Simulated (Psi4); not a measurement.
**CH3Se (SMILES C[Se]): UHF/aug-cc-pVDZ (Cholesky decomposition, cholesky tolerance 1e-05, sweep point 7)**

What is the vertical doublet–quartet gap of CH3Se at UHF/aug-cc-pVDZ (Cholesky decomposition, cholesky tolerance 1e-05, sweep point 7)? 

The calculation is run with Psi4 1.11.

4 further runs of the same task are left out: 2 for a known fault of the program, 2 set aside as unsound or not needed.

## (1) Starting point

CH3Se has 5 atoms, charge 0, and is taken as a doublet. SMILES: `C[Se]`. Geometry: a GFN2-xTB relaxation, a rough one for these elements and not checked as a minimum.

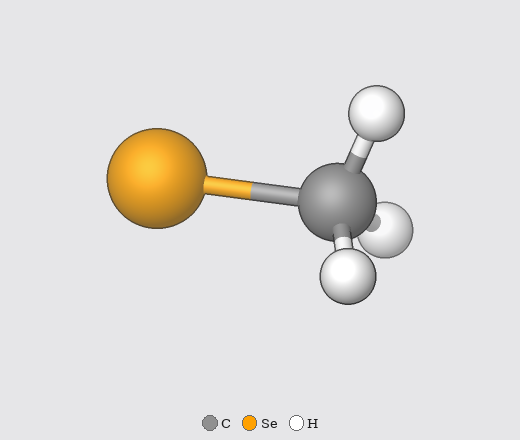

Viewed from a chosen angle; carbon grey, selenium orange, hydrogen white.

## (2) The energy at UHF/aug-cc-pVDZ (Cholesky decomposition, cholesky tolerance 1e-05, sweep point 7)

The input, run.py:

```python
import psi4

psi4.set_memory('1600 MB')
psi4.set_num_threads(1)
psi4.set_output_file('output.dat', False)

m = psi4.geometry("""
0 2
C     -0.119870    -0.107670     0.077530
Se     1.188810     1.063780    -0.765960
H      0.185840    -1.139970    -0.067820
H     -0.165370     0.122270     1.138470
H     -1.089400     0.061590    -0.382230
units angstrom
symmetry c1
""")

psi4.set_options(dict(basis='aug-cc-pVDZ', reference='uhf', puream=True, scf_type='cd', cholesky_tolerance=1e-05, maxiter=150))

E = psi4.energy('hf')
print(f'total energy {E:.8f} hartree = {E * 27.211386:.5f} eV')
```

Launch:

```bash
$ python run.py
```

output.dat:

```text
[...]
  Running in c1 symmetry.
[...]
  Nuclear repulsion =   86.489767000142692
[...]
  Multiplicity = 2
[...]
  Nalpha       = 22
  Nbeta        = 21
[...]
    Number of basis functions: 86
[...]
   @UHF iter   1: -2439.16909631778435   -3.20827e+00   9.15738e-03 ADIIS/DIIS
[...]
   @UHF iter  10: -2439.41687794496283   -1.06691e-07   4.48152e-07 DIIS
[...]
   @S^2 Observed:                7.605297333E-01
[...]
    Orbital Energies [Eh]
    ---------------------
    Alpha Occupied:
       1A   -460.889005     2A    -60.685576     3A    -54.291869
       4A    -54.287200     5A    -54.285983     6A    -11.268325
       7A     -8.928786     8A     -6.671109     9A     -6.658508
      10A     -6.650756    11A     -2.648557    12A     -2.647214
      13A     -2.637928    14A     -2.632472    15A     -2.631058
      16A     -1.014479    17A     -0.843519    18A     -0.601537
      19A     -0.592751    20A     -0.465962    21A     -0.404496
      22A     -0.346668
    Alpha Virtual:
      23A      0.035018    24A      0.057207    25A      0.059434
[...]
  @UHF Final Energy: -2439.41687794496283
   => Energetics <=
    Nuclear Repulsion Energy =             86.4897670001426917
    One-Electron Energy =               -3568.2687487075563695
    Two-Electron Energy =                1042.3621037624502605
    Total Energy =                      -2439.4168779449632893
  UHF NO Occupations:
  HONO-2 :   20  A 1.9993194
  HONO-1 :   21  A 1.9958234
[...]
 Multipole Moments:
 ------------------------------------------------------------------------------------
     Multipole            Electronic (a.u.)      Nuclear  (a.u.)        Total (a.u.)
 ------------------------------------------------------------------------------------
 L = 1.  Multiply by 2.5417464519 to convert [e a0] to [Debye]
 Dipole X            :          5.7132725           -6.1583988           -0.4451263
 Dipole Y            :          5.1128897           -5.5107309           -0.3978412
 Dipole Z            :         -3.6811958            3.9679151            0.2867192
 Magnitude           :                                                    0.6622862
[...]
```

On the terminal:

```text
total energy -2439.41687794 hartree = -66379.91428 eV
```

Wall time 11 s (1 thread of INTEL XEON PLATINUM 8581C at 2.30GHz (Emerald Rapids), shared host); peak memory 0.48 GiB.

## (3) The quartet at the same level

The input, calc.py:

```python
import psi4

psi4.set_memory('1600 MB')
psi4.set_num_threads(1)
psi4.set_output_file('ch3se.out', False)

molecule = psi4.geometry("""
0 4
C     -0.119870    -0.107670     0.077530
Se     1.188810     1.063780    -0.765960
H      0.185840    -1.139970    -0.067820
H     -0.165370     0.122270     1.138470
H     -1.089400     0.061590    -0.382230
symmetry c1
""")

psi4.set_options({
    'basis': 'aug-cc-pVDZ',
    'reference': 'uhf',
    'puream': True,
    'scf_type': 'cd',
    'cholesky_tolerance': 1e-05,
    'maxiter': 150,
})

e = psi4.energy("scf")
print('E =', round(e, 9))
```

Launch:

```bash
$ python calc.py
```

ch3se.out:

```text
[...]
  Running in c1 symmetry.
[...]
  Nuclear repulsion =   86.489767000142692
[...]
  Multiplicity = 4
[...]
  Nalpha       = 23
  Nbeta        = 20
[...]
    Number of basis functions: 86
[...]
   @UHF iter   1: -2439.01582151839648   -3.05499e+00   8.91288e-03 ADIIS/DIIS
[...]
   @UHF iter  12: -2439.25893659275062   -4.94938e-08   3.54618e-07 DIIS
[...]
   @S^2 Observed:                3.759886259E+00
[...]
    Orbital Energies [Eh]
    ---------------------
    Alpha Occupied:
       1A   -460.971649     2A    -60.765854     3A    -54.370930
       4A    -54.370929     5A    -54.366423     6A    -11.230581
       7A     -9.012219     8A     -6.748939     9A     -6.748936
      10A     -6.733261    11A     -2.726916    12A     -2.726914
      13A     -2.718355    14A     -2.717440    15A     -2.717438
      16A     -1.070939    17A     -0.903867    18A     -0.601973
      19A     -0.601931    20A     -0.537713    21A     -0.468103
      22A     -0.468065    23A     -0.150900
    Alpha Virtual:
      24A      0.033746    25A      0.054682    26A      0.054706
[...]
  @UHF Final Energy: -2439.25893659275062
   => Energetics <=
    Nuclear Repulsion Energy =             86.4897670001426917
    One-Electron Energy =               -3565.7412557429925073
    Two-Electron Energy =                1039.9925521500988452
    Total Energy =                      -2439.2589365927506151
  UHF NO Occupations:
  HONO-2 :   21  A 1.0000000
  HONO-1 :   22  A 1.0000000
[...]
 Multipole Moments:
 ------------------------------------------------------------------------------------
     Multipole            Electronic (a.u.)      Nuclear  (a.u.)        Total (a.u.)
 ------------------------------------------------------------------------------------
 L = 1.  Multiply by 2.5417464519 to convert [e a0] to [Debye]
 Dipole X            :          6.0526738           -6.1583988           -0.1057250
 Dipole Y            :          5.4155716           -5.5107309           -0.0951593
 Dipole Z            :         -3.8995689            3.9679151            0.0683462
 Magnitude           :                                                    0.1578109
[...]
```

Standard output:

```text
E = -2439.258936593
```

It took 11 s on 1 thread of INTEL XEON PLATINUM 8581C at 2.30GHz (Emerald Rapids), shared host; peak memory 0.48 GiB.

## (4) Summary of results

Level: UHF/aug-cc-pVDZ (Cholesky decomposition, cholesky tolerance 1e-05, sweep point 7).

```
                                        quantity           value
                           doublet: total energy  -2439.41688 Eh
                          doublet: dipole moment          1.68 D
     doublet: HOMO energy (highest over α and β)        -8.84 eV
      doublet: LUMO energy (lowest over α and β)         0.16 eV
                                   doublet: ⟨S²⟩           0.761
                           quartet: total energy  -2439.25894 Eh
                          quartet: dipole moment          0.40 D
     quartet: HOMO energy (highest over α and β)        -4.11 eV
      quartet: LUMO energy (lowest over α and β)        -0.59 eV
                                   quartet: ⟨S²⟩           3.760
vertical energy of the quartet above the doublet        4.298 eV
```

What this shows: At this shape the quartet lies 4.30 eV (415 kJ/mol) above the doublet.
